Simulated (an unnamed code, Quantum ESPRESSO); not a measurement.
# 1T-BiTeI, 1 layer against a metal electrode: the far face's level over the Fermi level at a withheld member of a series

Method. Quantum ESPRESSO 7.5, PBE, GBRV ultrasoft. The slab is relaxed neutral under PBE-D3(BJ), then held. ESM with bc3: vacuum below and a metal electrode about 6 Å above the top atoms. Fermi-Dirac smearing of 0.004 Ry and a dense mesh. Charges are set per cell from the starting area. The series steps the charge of the slab (positive: electrons removed).

| charge of the slab | far face's level over the Fermi level (eV) |
| --- | --- |
| 1 ×10¹³ e/cm² | 5.7939 |
| 2 ×10¹³ e/cm² | 5.8250 |
| 3 ×10¹³ e/cm² | 5.8415 |
| 4.5 ×10¹³ e/cm² | 5.8549 |
| 6 ×10¹³ e/cm² | 5.8618 |
| 7 ×10¹³ e/cm² | 5.8644 |

To predict: What is the far face's level over the Fermi level at 8 ×10¹³ e/cm²?

By hand: The rows at 6 ×10¹³ e/cm² and 7 ×10¹³ e/cm² give a slope of (5.8644 − (5.8618))/(7 − (6)) = 0.0026, so a straight line gives 5.8670 eV. A parabola through these and the row at 4.5 ×10¹³ e/cm² gives 5.8654 eV.

What the calculation gave: 5.8671 eV. The line misses by −0.0001 and the parabola by −0.0017 eV. The line does better here.

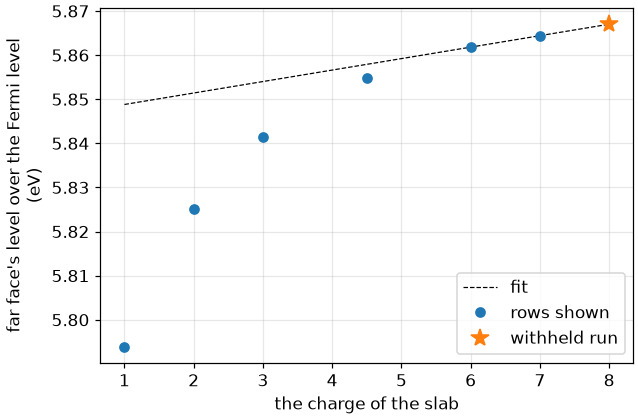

The rows shown, the fit and the withheld run.

Caveats: Vacuum fills the gap; ions don't answer the charge; added electrons can spill towards the electrode at the most negative charges. Charges count on the starting cell, which the relaxation changed by some per cent. Members without a usable value, or on the other side of zero field or charge, are not listed.

Measured cost of this study's runs, whether or not they are used above (Quantum ESPRESSO's pw.x, SCF, PBE, BiTeI, 3 atoms, k-mesh 18×18×1, cutoff 40 Ry): 10 runs, 62 s to 1.8 min each, on 4 MPI ranks of Arm Neoverse V2, shared host.
